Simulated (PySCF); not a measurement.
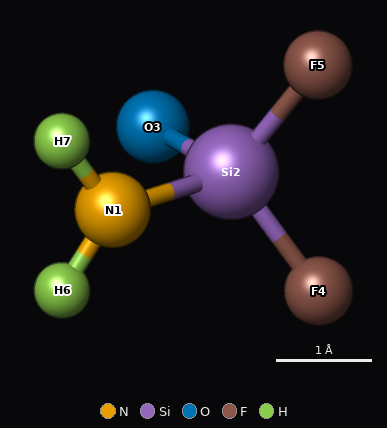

**Figure 1.** The structure (ball-and-stick view, seen at a tilt; atoms are numbered from 1 in the order of the input).

## Excited-state calculation of SiNH2OF2

SiNH2OF2, multiplicity 2, SMILES N[Si]([O])(F)F, computed with TDDFT (PBE0)/6-31G*, UKS (PySCF 2.14.0).

The geometry comes from this level: PBE0-D4/def2-TZVP.

**Input file (job.py)**
```python
# N[Si]([O])(F)F
from pyscf import gto, dft, tdscf

system = gto.Mole()
system.atom = '''
N     -0.637216     1.164071     1.386303
Si     0.583547    -0.875699    -0.767985
O     -1.011003    -0.182359    -3.273195
F      0.211838    -3.683832     0.150044
F      3.514702    -0.434826    -1.051444
H     -2.366882     0.870597     2.129721
H     -0.179524     3.013168     1.340005
'''
system.max_memory = 1860
system.charge = 0
system.verbose = 3
system.spin = 1
system.unit = 'bohr'
system.basis = '6-31g*'
system.build()

mf = dft.UKS(system, xc='pbe0')
mf.grids.level = 2
mf.conv_tol = 1e-10
mf.kernel()
if not mf.converged:
    mf = mf.newton().run(mf.mo_coeff, mf.mo_occ)

e_tot = mf.e_tot
print('E(%s) = %.9f' % ('PBE0', e_tot))

td = tdscf.TDDFT(mf)
td.nstates = 3
td.kernel()
td.analyze()
roots = td.e * 27.211386
osc = td.oscillator_strength()
print('state   eV      nm      f')
for i, (w, f) in enumerate(zip(roots, osc), 1):
    print('%3d %9.4f %8.1f %9.5f' % (i, w, 1239.842 / w, f))
```

Launch command:
```bash
OMP_NUM_THREADS=1 python job.py
```

**What the program printed**
```
WARN: HOMO -0.321561107093104 >= LUMO -0.321561107093105

converged SCF energy = -619.999243818303  <S^2> = 0.75639101  2S+1 = 2.0063808
E(PBE0) = -619.999243818
Excitation energies (eV)
[0.80772009 2.30948153 3.30523117]

** Excitation energies and oscillator strengths **
state   eV      nm      f
  1    0.8077   1535.0   0.00006
  2    2.3095    536.8   0.02240
  3    3.3052    375.1   0.08707
```

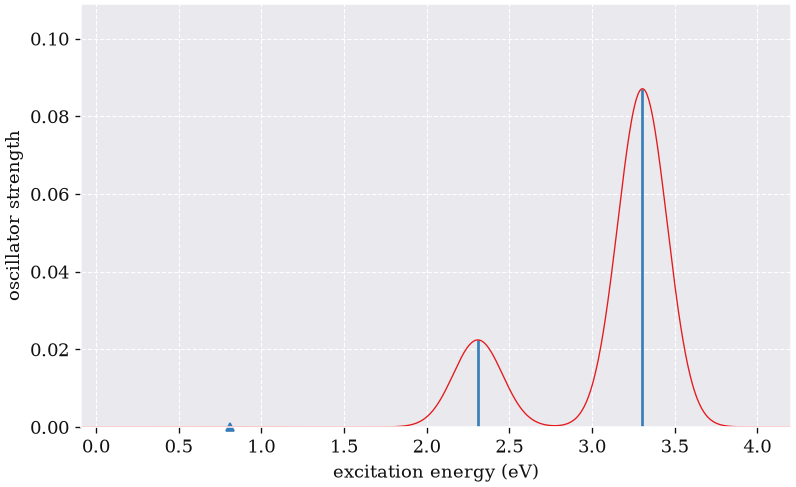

**Figure 2.** Computed excitations as sticks (degenerate states added up, dark ones marked on the axis), with a Gaussian envelope of 0.35 eV full width at half maximum, scaled to the tallest. Of the 3 states the lowest lies at 0.81 eV (f = 0.000); the strongest line is at 3.31 eV, or 375 nm (f = 0.087).

**Results in brief**

```json
{"quantity": "outcome", "value": "converged"}
{"quantity": "total energy", "value": "−619.999244 hartree"}
{"quantity": "basis functions", "value": "78"}
{"quantity": "⟨S²⟩", "value": "0.756"}
{"quantity": "dipole moment", "value": "3.13 D"}
{"quantity": "lowest excitation", "value": "0.81 eV"}
{"quantity": "hardware", "value": "1 thread of Arm Neoverse V1, 24 GiB of memory available, shared host"}
{"quantity": "wall time", "value": "5.9 min"}
{"quantity": "peak memory", "value": "0.62 GiB"}
```
